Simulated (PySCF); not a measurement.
Input

```
{"job": {"kind": "uv", "xc": "CAM-B3LYP", "basis": "def2-SVPD", "ip": true, "nstates": 15}, "charge": 0, "multiplicity": 1}
Ga     0.209955    -0.353160    -1.830385
O      0.169961    -0.292627     0.207920
C     -1.094605    -0.516099     0.827794
C      0.953741     0.723129     0.829463
H     -1.563284    -1.355502     0.300554
H     -1.724235     0.383545     0.742081
H     -0.933823    -0.776146     1.884120
H      0.443184     1.696175     0.754923
H      1.119004     0.452921     1.882557
H      1.910621     0.757503     0.295434
Cl     2.330066    -0.292420    -2.202111
Cl    -0.894519     1.465052    -2.188866
Cl    -0.845901    -2.192248    -2.191711
```

Run with:

```sh
OMP_NUM_THREADS=1 python probes_run.py task.json out
```

Geometry: PBE0-D3(BJ)/def2-SVP.

Level of theory: PySCF 2.14.0, CAM-B3LYP/def2-SVPD, SCF density, gas phase.

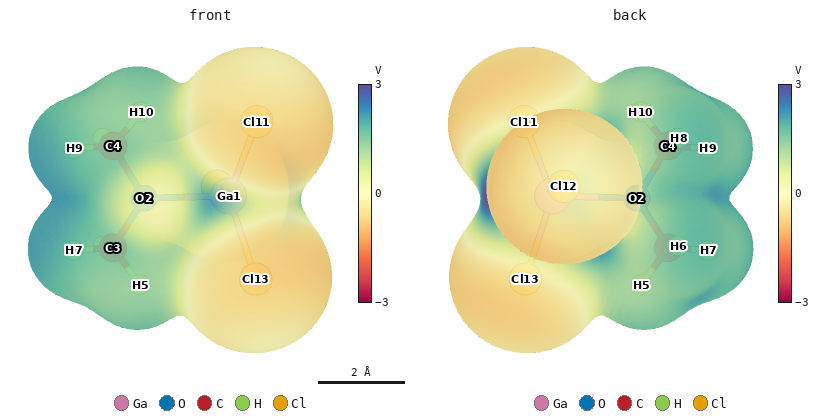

C2H6Cl3GaO (Ga(OMe2)Cl3). The molecular electrostatic potential painted on the density surface at 0.004 e/bohr³, seen from the front and from behind; red is negative and blue positive.

Which sites attract a positive test charge, and which a negative one?

Answer. A positive charge is drawn to the negative regions and a negative charge to the positive ones. The most negative region (about −0.8 V) lies over Cl11, Cl12 and Cl13, the most positive (about +2.8 V) over Ga1.

Time and hardware: the TDDFT CAM-B3LYP/def2-SVPD run behind this (13 atoms in its input) took 7 min of wall time on one thread of Arm Neoverse V1, with a peak memory of 1.4 GiB. The host was shared with other jobs.
